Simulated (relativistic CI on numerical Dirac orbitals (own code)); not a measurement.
## Relativistic CI calculation, with input and output: V³⁺

V³⁺. Computed at this level: Dirac-Coulomb-Breit CI, KLI orbitals optimised for each configuration, model QED (radiative potential, 1s self-energy scaled to tabulated hydrogen-like ionisation energies), one configuration in a parametric crystal field (relativistic CI on numerical Dirac orbitals, in-house).

### Input file
```
atom V  Z=23  charge=3  electrons=20
nucleus A=51  rms_radius_fm=3.6002
hamiltonian dirac-coulomb  breit=on  qed=on  c_scale=1
orbitals kli  potential=per-configuration
slater_scale 1
correlation none
mixing on
configurations
  [Ar] 3d2
end
crystal_field D4h 10Dq=12250 Ds=3000 Dt=20
```

The program writes its results to a structured record and prints no log; tables and figures of this report are taken from that record.

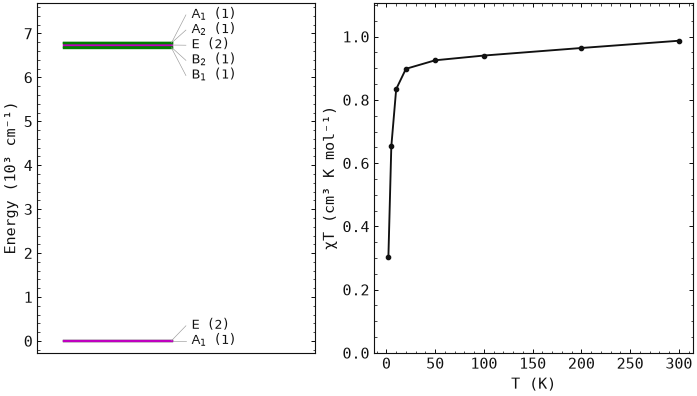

Figure 1. V³⁺ (3d²) in a field of D4h symmetry with 10Dq = 12,250, Ds = 3,000, Dt = 20 cm⁻¹. Labels give the double-group representation and, in brackets, the degeneracy; the lowest 7 of 35 levels are drawn. One open-shell configuration in a parametric field without covalency; powder susceptibility by Van Vleck's formula. The ground level is A₁, a singlet, with total spin S = 1.00 (from expectation values). The next level lies at 8.1 cm⁻¹ (E). The field lowers the ground state by 13,000 cm⁻¹ against the free ion. χT is 0.303 cm³ K mol⁻¹ at 2 K, 0.925 at 50 K and 0.987 at 300 K, an effective moment of 2.81 μB at room temperature.

### Results in brief

| quantity | value |
| --- | --- |
| outcome | converged |
| levels computed | 35 |
| hardware | 1 CPU thread, shared host |
